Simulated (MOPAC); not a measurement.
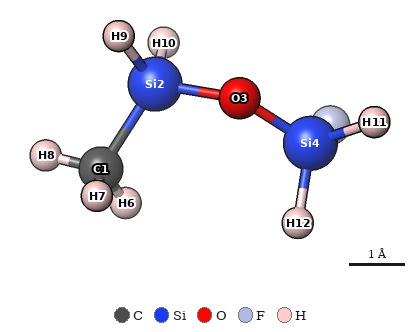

Figure 1. The input geometry (ball-and-stick view, seen on its broad side; atoms are numbered from 1 in the order of the input). Bond lengths as drawn: C–H 1.05 to 1.10 Å, C–Si 1.87 Å, F–Si 1.62 Å, H–Si 1.45 to 1.51 Å and O–Si 1.61 to 1.68 Å.

## Run report: CH$_{7}$FOSi$_{2}$, geometry relaxation (part 1 of 4)

- system: CH$_{7}$FOSi$_{2}$, SMILES C[SiH2]O[SiH2]F
- method: PM6-D3H4, closed shell, dispersion D3H4 (MOPAC 23.2.5)

The geometry: force field.

### The input (ch7fosi2.mop)
```
PM6-D3H4 GNORM=0.2 CYCLES=200 THREADS=1 AUX(PRECISION=6)
CH7FOSi2, PM6-D3H4

C     -0.954100 1     1.448900 1     0.777400 1
Si     0.725800 1     0.624900 1     0.684900 1
O      0.686000 1    -0.972300 1     0.157500 1
Si     0.151100 1    -1.784000 1    -1.127800 1
F      0.706300 1    -1.101200 1    -2.483900 1
H     -1.414000 1     1.479800 1    -0.165400 1
H     -1.556100 1     0.868600 1     1.489100 1
H     -0.856500 1     2.468600 1     1.175000 1
H      1.375700 1     0.640900 1     1.984600 1
H      1.639500 1     1.353700 1    -0.267800 1
H      0.655100 1    -3.186600 1    -1.108900 1
H     -1.340800 1    -1.786400 1    -1.175400 1
```

Launched with:
```bash
mopac ch7fosi2.mop
```

### What the program printed
```
MOPAC v23.2.5
PM6-D3H4 CALCULATION RESULTS

 *  PM6-D3H4   - CORRECT DISPERSION AND HYDROGEN BOND TERMS USING THE D3H4 METHOD
 *  THREADS=1  - MULTI-THREADING NOT USED
 *  CYCLES=    - DO A MAXIMUM OF 200 STEPS
 *  GNORM      - EXIT WHEN GRADIENT NORM DROPS BELOW 0.200
 *  AUX        - OUTPUT AUXILIARY INFORMATION
PM6-D3H4 GNORM=0.2 CYCLES=200 THREADS=1 AUX(PRECISION=6)
 CH7FOSi2, PM6-D3H4

   ATOM   CHEMICAL          X               Y               Z
  NUMBER   SYMBOL      (ANGSTROMS)     (ANGSTROMS)     (ANGSTROMS)

     1       C         -0.95410000  *   1.44890000  *   0.77740000  *
     2      Si          0.72580000  *   0.62490000  *   0.68490000  *
     3       O          0.68600000  *  -0.97230000  *   0.15750000  *
     4      Si          0.15110000  *  -1.78400000  *  -1.12780000  *
     5       F          0.70630000  *  -1.10120000  *  -2.48390000  *
     6       H         -1.41400000  *   1.47980000  *  -0.16540000  *
     7       H         -1.55610000  *   0.86860000  *   1.48910000  *
     8       H         -0.85650000  *   2.46860000  *   1.17500000  *
     9       H          1.37570000  *   0.64090000  *   1.98460000  *
    10       H          1.63950000  *   1.35370000  *  -0.26780000  *
    11       H          0.65510000  *  -3.18660000  *  -1.10890000  *
    12       H         -1.34080000  *  -1.78640000  *  -1.17540000  *

          CARTESIAN COORDINATES

    NO.       ATOM           X           Y           Z

     1         C         -0.9541      1.4489      0.7774
     2        Si          0.7258      0.6249      0.6849
     3         O          0.6860     -0.9723      0.1575
     4        Si          0.1511     -1.7840     -1.1278
     5         F          0.7063     -1.1012     -2.4839
     6         H         -1.4140      1.4798     -0.1654
     7         H         -1.5561      0.8686      1.4891
     8         H         -0.8565      2.4686      1.1750
     9         H          1.3757      0.6409      1.9846
    10         H          1.6395      1.3537     -0.2678
    11         H          0.6551     -3.1866     -1.1089
    12         H         -1.3408     -1.7864     -1.1754

           Empirical Formula: C H7 O Si2 F  =    12 atoms

      MOLECULAR POINT GROUP   :   C1

      RHF CALCULATION, NO. OF DOUBLY OCCUPIED LEVELS = 16

          Geometry optimization using EF

          DIAGONAL MATRIX USED AS START HESSIAN
```

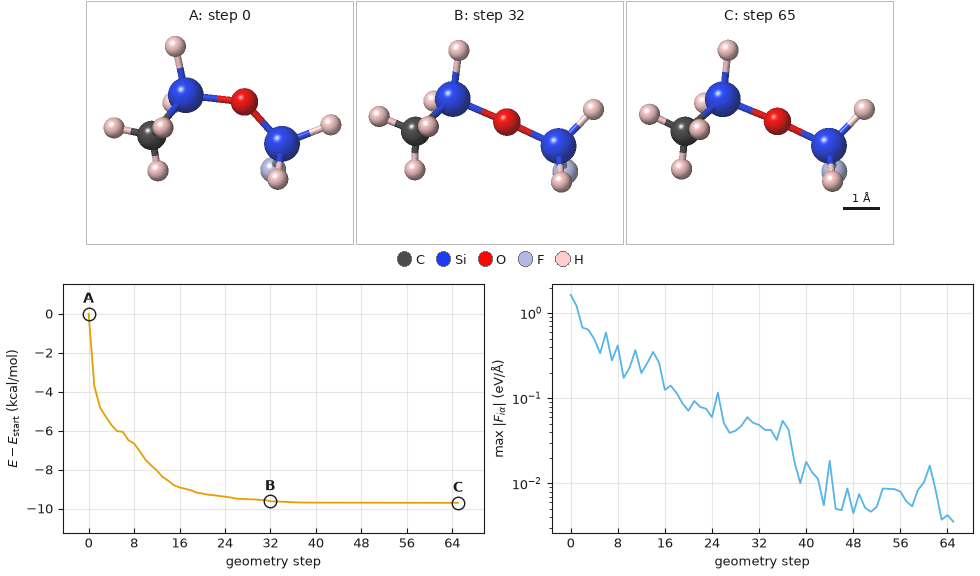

Figure 2. Frames of the relaxation (ball-and-stick view, seen at a tilt) above the curves, on which the letters mark them (steps are counted from 0).

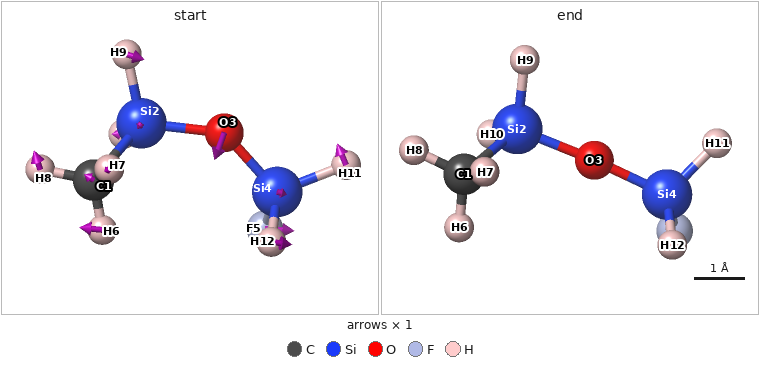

Figure 3. Before (left) and after (right) the relaxation, at one scale (ball-and-stick view, seen at a tilt). The pink arrows give the displacements, at true length. Over 65 geometry steps the energy falls by 9.70 kcal/mol. Largest force component: 1.6 eV/Å at the start, 0.0036 eV/Å at the end. The largest moves after the best rigid fit, 0.61 Å, are those of O3 and F5. Largest moves by element: O 0.61 Å, F 0.60 Å, H 0.48 Å, C 0.23 Å, Si 0.21 Å. Among the contacts that change: C1–H6 1.049 → 1.118 Å, Si2–H10 1.508 → 1.459 Å, Si4–H11 1.491 → 1.444 Å, Si4–F5 1.617 → 1.578 Å. Among the angles that change: Si2–O3–Si4 137.4° → 176.2°, H11–Si4–H12 109.7° → 115.6°, H9–Si2–H10 106.8° → 111.1°. (Atoms are counted from 1 in the order of the input.)

```
 CYCLE:     1 TIME:   0.016 TIME LEFT:  2.00D  GRAD.:    97.012 HEAT: -201.5237
 CYCLE:     2 TIME:   0.012 TIME LEFT:  2.00D  GRAD.:    48.622 HEAT: -205.2219
 CYCLE:     3 TIME:   0.016 TIME LEFT:  2.00D  GRAD.:    33.942 HEAT: -206.3324
 CYCLE:     4 TIME:   0.008 TIME LEFT:  2.00D  GRAD.:    32.374 HEAT: -206.7941
 CYCLE:     5 TIME:   0.004 TIME LEFT:  2.00D  GRAD.:    26.354 HEAT: -207.2264
 CYCLE:     6 TIME:   0.008 TIME LEFT:  2.00D  GRAD.:    21.999 HEAT: -207.5471
 CYCLE:     7 TIME:   0.004 TIME LEFT:  2.00D  GRAD.:    28.072 HEAT: -207.5829
 CYCLE:     8 TIME:   0.004 TIME LEFT:  2.00D  GRAD.:    16.334 HEAT: -208.0125
 CYCLE:     9 TIME:   0.008 TIME LEFT:  2.00D  GRAD.:    21.127 HEAT: -208.1824
 CYCLE:    10 TIME:   0.004 TIME LEFT:  2.00D  GRAD.:    10.757 HEAT: -208.5822
 CYCLE:    11 TIME:   0.008 TIME LEFT:  2.00D  GRAD.:    14.757 HEAT: -209.0110
 CYCLE:    12 TIME:   0.008 TIME LEFT:  2.00D  GRAD.:    18.913 HEAT: -209.3063
 CYCLE:    13 TIME:   0.004 TIME LEFT:  2.00D  GRAD.:    11.590 HEAT: -209.5638
 CYCLE:    14 TIME:   0.008 TIME LEFT:  2.00D  GRAD.:    13.431 HEAT: -209.8948
 CYCLE:    15 TIME:   0.004 TIME LEFT:  2.00D  GRAD.:    13.794 HEAT: -210.0894
 CYCLE:    16 TIME:   0.008 TIME LEFT:  2.00D  GRAD.:    10.993 HEAT: -210.3200
 CYCLE:    17 TIME:   0.004 TIME LEFT:  2.00D  GRAD.:     7.187 HEAT: -210.4345
 CYCLE:    18 TIME:   0.008 TIME LEFT:  2.00D  GRAD.:     6.628 HEAT: -210.5074
 CYCLE:    19 TIME:   0.004 TIME LEFT:  2.00D  GRAD.:     6.052 HEAT: -210.5793
 CYCLE:    20 TIME:   0.004 TIME LEFT:  2.00D  GRAD.:     5.234 HEAT: -210.7044
 CYCLE:    21 TIME:   0.008 TIME LEFT:  2.00D  GRAD.:     4.245 HEAT: -210.7480
 CYCLE:    22 TIME:   0.008 TIME LEFT:  2.00D  GRAD.:     4.138 HEAT: -210.8115
 CYCLE:    23 TIME:   0.008 TIME LEFT:  2.00D  GRAD.:     3.667 HEAT: -210.8345
 CYCLE:    24 TIME:   0.004 TIME LEFT:  2.00D  GRAD.:     4.065 HEAT: -210.8768
 CYCLE:    25 TIME:   0.004 TIME LEFT:  2.00D  GRAD.:     3.390 HEAT: -210.9131
 CYCLE:    26 TIME:   0.008 TIME LEFT:  2.00D  GRAD.:     7.175 HEAT: -210.9556
 CYCLE:    27 TIME:   0.004 TIME LEFT:  2.00D  GRAD.:     2.881 HEAT: -211.0133
 CYCLE:    28 TIME:   0.008 TIME LEFT:  2.00D  GRAD.:     1.914 HEAT: -211.0235
 CYCLE:    29 TIME:   0.004 TIME LEFT:  2.00D  GRAD.:     2.491 HEAT: -211.0414
 CYCLE:    30 TIME:   0.004 TIME LEFT:  2.00D  GRAD.:     2.473 HEAT: -211.0505
 CYCLE:    31 TIME:   0.008 TIME LEFT:  2.00D  GRAD.:     2.824 HEAT: -211.0700
 CYCLE:    32 TIME:   0.004 TIME LEFT:  2.00D  GRAD.:     2.688 HEAT: -211.0847
 CYCLE:    33 TIME:   0.012 TIME LEFT:  2.00D  GRAD.:     2.693 HEAT: -211.1461
 CYCLE:    34 TIME:   0.008 TIME LEFT:  2.00D  GRAD.:     2.740 HEAT: -211.1592
 CYCLE:    35 TIME:   0.004 TIME LEFT:  2.00D  GRAD.:     2.239 HEAT: -211.1704
 CYCLE:    36 TIME:   0.004 TIME LEFT:  2.00D  GRAD.:     2.113 HEAT: -211.1814
 CYCLE:    37 TIME:   0.008 TIME LEFT:  2.00D  GRAD.:     3.384 HEAT: -211.1970
 CYCLE:    38 TIME:   0.004 TIME LEFT:  2.00D  GRAD.:     2.270 HEAT: -211.2073
 CYCLE:    39 TIME:   0.008 TIME LEFT:  2.00D  GRAD.:     0.973 HEAT: -211.2134
 CYCLE:    40 TIME:   0.004 TIME LEFT:  2.00D  GRAD.:     0.700 HEAT: -211.2158
 CYCLE:    41 TIME:   0.008 TIME LEFT:  2.00D  GRAD.:     0.776 HEAT: -211.2172
 CYCLE:    42 TIME:   0.004 TIME LEFT:  2.00D  GRAD.:     0.555 HEAT: -211.2178
 CYCLE:    43 TIME:   0.004 TIME LEFT:  2.00D  GRAD.:     0.582 HEAT: -211.2185
 CYCLE:    44 TIME:   0.008 TIME LEFT:  2.00D  GRAD.:     0.357 HEAT: -211.2190
 CYCLE:    45 TIME:   0.004 TIME LEFT:  2.00D  GRAD.:     0.931 HEAT: -211.2178
 CYCLE:    46 TIME:   0.008 TIME LEFT:  2.00D  GRAD.:     0.267 HEAT: -211.2196
 CYCLE:    47 TIME:   0.004 TIME LEFT:  2.00D  GRAD.:     0.250 HEAT: -211.2197
 CYCLE:    48 TIME:   0.008 TIME LEFT:  2.00D  GRAD.:     0.461 HEAT: -211.2196
 CYCLE:    49 TIME:   0.004 TIME LEFT:  2.00D  GRAD.:     0.278 HEAT: -211.2202
 CYCLE:    50 TIME:   0.004 TIME LEFT:  2.00D  GRAD.:     0.344 HEAT: -211.2204
 CYCLE:    51 TIME:   0.008 TIME LEFT:  2.00D  GRAD.:     0.242 HEAT: -211.2207
 CYCLE:    52 TIME:   0.004 TIME LEFT:  2.00D  GRAD.:     0.244 HEAT: -211.2211
 CYCLE:    53 TIME:   0.008 TIME LEFT:  2.00D  GRAD.:     0.308 HEAT: -211.2214
 CYCLE:    54 TIME:   0.004 TIME LEFT:  2.00D  GRAD.:     0.460 HEAT: -211.2220
 CYCLE:    55 TIME:   0.008 TIME LEFT:  2.00D  GRAD.:     0.433 HEAT: -211.2223
 CYCLE:    56 TIME:   0.004 TIME LEFT:  2.00D  GRAD.:     0.432 HEAT: -211.2232
 CYCLE:    57 TIME:   0.004 TIME LEFT:  2.00D  GRAD.:     0.368 HEAT: -211.2235
 CYCLE:    58 TIME:   0.008 TIME LEFT:  2.00D  GRAD.:     0.403 HEAT: -211.2236
 CYCLE:    59 TIME:   0.004 TIME LEFT:  2.00D  GRAD.:     0.351 HEAT: -211.2240
 CYCLE:    60 TIME:   0.008 TIME LEFT:  2.00D  GRAD.:     0.394 HEAT: -211.2245
 CYCLE:    61 TIME:   0.004 TIME LEFT:  2.00D  GRAD.:     0.461 HEAT: -211.2251
 CYCLE:    62 TIME:   0.008 TIME LEFT:  2.00D  GRAD.:     0.884 HEAT: -211.2264
 CYCLE:    63 TIME:   0.004 TIME LEFT:  2.00D  GRAD.:     0.449 HEAT: -211.2271
 CYCLE:    64 TIME:   0.004 TIME LEFT:  2.00D  GRAD.:     0.228 HEAT: -211.2274
 CYCLE:    65 TIME:   0.008 TIME LEFT:  2.00D  GRAD.:     0.231 HEAT: -211.2275
 CYCLE:    66 TIME:   0.004 TIME LEFT:  2.00D  GRAD.:     0.195 HEAT: -211.2275

     GRADIENT =  0.19530 IS LESS THAN CUTOFF =  0.20000

 -------------------------------------------------------------------------------
 PM6-D3H4 GNORM=0.2 CYCLES=200 THREADS=1 AUX(PRECISION=6)
 CH7FOSi2, PM6-D3H4

     GEOMETRY OPTIMISED USING EIGENVECTOR FOLLOWING (EF).
     SCF FIELD WAS ACHIEVED

                              PM6-D3H4 CALCULATION

          FINAL HEAT OF FORMATION =       -211.22746 KCAL/MOL =    -883.77567 KJ/MOL

          COSMO AREA              =        149.97 SQUARE ANGSTROMS
          COSMO VOLUME            =        144.90 CUBIC ANGSTROMS

          GRADIENT NORM           =          0.19530          =       0.05638 PER ATOM
          IONIZATION POTENTIAL    =         10.779063 EV
          HOMO LUMO ENERGIES (EV) =        -10.779  0.272
          NO. OF FILLED LEVELS    =         16
          MOLECULAR WEIGHT        =        110.2351         POINT GROUP:  C1

          MOLECULAR DIMENSIONS (Angstroms)

            Atom       Atom       Distance
            H    11    H     8     6.24551
            H     9    H    12     3.94158
            H    10    H     7     3.14615

          SCF CALCULATIONS        =         71

          WALL-CLOCK TIME         =      0.422 SECONDS
          COMPUTATION TIME        =      0.406 SECONDS

   ATOM   CHEMICAL          X               Y               Z
  NUMBER   SYMBOL      (ANGSTROMS)     (ANGSTROMS)     (ANGSTROMS)

     1       C         -0.91581947  *   1.59643286  *   1.07213138  *
     2      Si          0.67108669  *   0.72035602  *   0.73730862  *
     3       O          0.44017320  *  -0.64121629  *  -0.21531980  *
     4      Si          0.20796202  *  -1.89213125  *  -1.22192281  *
     5       F          0.81264336  *  -1.55909947  *  -2.64131648  *
     6       H         -1.38304399  *   1.95067561  *   0.12080037  *
     7       H         -1.63918436  *   0.93114127  *   1.60318518  *
     8       H         -0.68313987  *   2.48179175  *   1.72112583  *
     9       H          1.26978210  *   0.23956751  *   1.97764401  *
    10       H          1.59624607  *   1.57908341  *   0.00608022  *
    11       H          0.92795979  *  -3.03738576  *  -0.71801984  *
    12       H         -1.21148239  *  -2.07975305  *  -1.40801787  *

                             CARTESIAN COORDINATES

   1    C       -0.915819467     1.596432864     1.072131376
   2   Si        0.671086689     0.720356021     0.737308622
   3    O        0.440173198    -0.641216288    -0.215319799
   4   Si        0.207962019    -1.892131246    -1.221922806
   5    F        0.812643358    -1.559099465    -2.641316479
   6    H       -1.383043994     1.950675613     0.120800367
   7    H       -1.639184363     0.931141273     1.603185178
   8    H       -0.683139866     2.481791749     1.721125832
   9    H        1.269782096     0.239567507     1.977644013
  10    H        1.596246067     1.579083409     0.006080221
  11    H        0.927959792    -3.037385764    -0.718019837
  12    H       -1.211482387    -2.079753050    -1.408017871

           Empirical Formula: C H7 O Si2 F  =    12 atoms

      MOLECULAR POINT GROUP   :   C1

                  EIGENVALUES
 -40.37241 -29.38516 -24.66908 -19.69652 -16.89079 -15.73455 -15.63491 -15.13068
 -14.55813 -14.43903 -13.71150 -13.61158 -13.32966 -11.08065 -10.92423 -10.77906
   0.27166   0.40177   0.53695   0.76789   1.21939   1.40000   1.54180   1.62070
   1.96070   2.64850   2.70636   3.17953   4.50117   4.82992   4.91529   5.07249
   5.12396   5.31612   5.70328   5.76152   6.77365

              NET ATOMIC CHARGES AND DIPOLE CONTRIBUTIONS

  ATOM NO.   TYPE          CHARGE      No. of ELECS.   s-Pop       p-Pop       d-Pop
    1          C          -0.757588        4.7576     1.08611     3.67147
    2         Si           0.447606        3.5524     1.12788     1.54743     0.87709
    3          O          -0.477574        6.4776     1.59681     4.88076
    4         Si           0.493381        3.5066     1.07509     1.26692     1.16461
    5          F          -0.313666        7.3137     1.92869     5.38498
    6          H           0.196015        0.8040     0.80399
    7          H           0.194670        0.8053     0.80533
    8          H           0.196689        0.8033     0.80331
    9          H           0.007117        0.9929     0.99288
   10          H           0.007845        0.9922     0.99216
   11          H           0.003844        0.9962     0.99616
   12          H           0.001662        0.9983     0.99834
 DIPOLE           X         Y         Z       TOTAL
 POINT-CHG.    -0.335     0.122     2.544     2.568
 HYBRID        -0.683     0.646    -0.838     1.259
 SUM           -1.018     0.768     1.706     2.130

          ATOMIC ORBITAL ELECTRON POPULATIONS

     Atom    s        px        py        pz      x^2-y^2     xz        z^2       yz        xy
    1  C   1.08611   1.28051   1.20842   1.18255
    2 Si   1.12788   0.53795   0.43894   0.57054   0.10227   0.19295   0.15859   0.18339   0.23990
    3  O   1.59681   1.70476   1.55901   1.61699
    4 Si   1.07509   0.58028   0.41114   0.27549   0.27447   0.17438   0.27307   0.24500   0.19768
    5  F   1.92869   1.84174   1.86517   1.67807
    6  H   0.80399
    7  H   0.80533
    8  H   0.80331
    9  H   0.99288
   10  H   0.99216
   11  H   0.99616
   12  H   0.99834

 *                    *
 * JOB ENDED NORMALLY *
 *                    *

 TOTAL JOB TIME:             0.42 SECONDS

 == MOPAC DONE ==
```

### Trajectory as extended XYZ (Å, eV, eV/Å), 66 frames, from step=0 to step=65
```
12
Properties=species:S:1:pos:R:3:forces:R:3 step=0 energy=-8.73889
C    -0.9541    1.4489    0.7774    1.3631  -0.7131   0.9706
Si    0.7258    0.6249    0.6849    0.6579   1.3445   0.0366
O     0.6860   -0.9723    0.1575   -0.1666   0.4843   0.1743
Si    0.1511   -1.7840   -1.1278   -0.5602  -1.5991  -1.3962
F     0.7063   -1.1012   -2.4839   -0.3329  -0.2961   0.6488
H    -1.4140    1.4798   -0.1654   -0.8434   0.0507  -1.6400
H    -1.5561    0.8686    1.4891   -0.4659  -0.3728   0.3915
H    -0.8565    2.4686    1.1750    0.2488   0.6061   0.2014
H     1.3757    0.6409    1.9846   -0.0888  -0.1682   0.1351
H     1.6395    1.3537   -0.2678   -0.5589  -0.4108   0.3586
H     0.6551   -3.1866   -1.1089   -0.0490   0.8082   0.0772
H    -1.3408   -1.7864   -1.1754    0.7960   0.2661   0.0420
12
Properties=species:S:1:pos:R:3:forces:R:3 step=1 energy=-8.89927
C    -0.9373    1.4358    0.8006    0.0495   0.1547  -0.6272
Si    0.7305    0.6575    0.6887    0.5384  -0.2427   0.0129
O     0.6809   -0.9596    0.1659   -0.6080   0.2452  -0.9895
Si    0.1434   -1.8169   -1.1690   -0.1361   0.0137   1.2148
F     0.7057   -1.1070   -2.4605   -0.0716  -0.0325  -0.1738
H    -1.4269    1.4815   -0.2179    0.0864  -0.0861   0.2705
H    -1.5645    0.8613    1.4985   -0.3137  -0.2608   0.2150
H    -0.8540    2.4826    1.1792    0.1500   0.1089   0.0560
H     1.3726    0.6380    1.9901   -0.0181  -0.0752   0.1512
H     1.6309    1.3452   -0.2553   -0.2717  -0.0628   0.0727
H     0.6544   -3.1686   -1.1054    0.1269   0.1067  -0.0640
H    -1.3289   -1.7802   -1.1758    0.4680   0.1310  -0.1384
12
Properties=species:S:1:pos:R:3:forces:R:3 step=2 energy=-8.94742
C    -0.9323    1.4297    0.7876   -0.2863   0.2502   0.1081
Si    0.7384    0.6594    0.7000    0.2197  -0.2861  -0.1759
O     0.6693   -0.9496    0.1224   -0.2464   0.6771   0.0692
Si    0.1409   -1.8263   -1.1415   -0.0870   0.2169  -0.5737
F     0.7071   -1.1020   -2.4626   -0.2941  -0.3562   0.4058
H    -1.4309    1.4791   -0.2243    0.1312  -0.0971   0.3229
H    -1.5733    0.8493    1.5124    0.0796   0.0774  -0.2715
H    -0.8517    2.4891    1.1867    0.1087  -0.3134  -0.1519
H     1.3704    0.6332    2.0011    0.0152  -0.1058   0.2221
H     1.6229    1.3405   -0.2439   -0.0839   0.0539  -0.0073
H     0.6569   -3.1581   -1.1106    0.2077  -0.1834   0.0741
H    -1.3164   -1.7742   -1.1852    0.2355   0.0664  -0.0218
12
Properties=species:S:1:pos:R:3:forces:R:3 step=3 energy=-8.96744
C    -0.9361    1.4317    0.7877    0.2585  -0.1925   0.5359
Si    0.7494    0.6478    0.6934   -0.1186   0.4908   0.6397
O     0.6585   -0.9163    0.0892   -0.1429   0.0841   0.1062
Si    0.1419   -1.8264   -1.1515   -0.2829  -0.2829   0.1063
F     0.7027   -1.1136   -2.4237    0.0424   0.0235  -0.4717
H    -1.4307    1.4712   -0.1914   -0.1734  -0.0368  -0.4245
H    -1.5779    0.8412    1.5019    0.1095   0.0833  -0.1375
H    -0.8484    2.4802    1.1798    0.1328  -0.0733   0.0018
H     1.3697    0.6266    2.0316   -0.1346  -0.1496  -0.2379
H     1.6152    1.3403   -0.2367    0.0949   0.1469  -0.1223
H     0.6644   -3.1585   -1.1064    0.1938  -0.1347   0.0636
H    -1.3022   -1.7693   -1.1921    0.0206   0.0413  -0.0596
```

Hardware used: one thread of Arm Neoverse N1. The host was shared with other jobs.
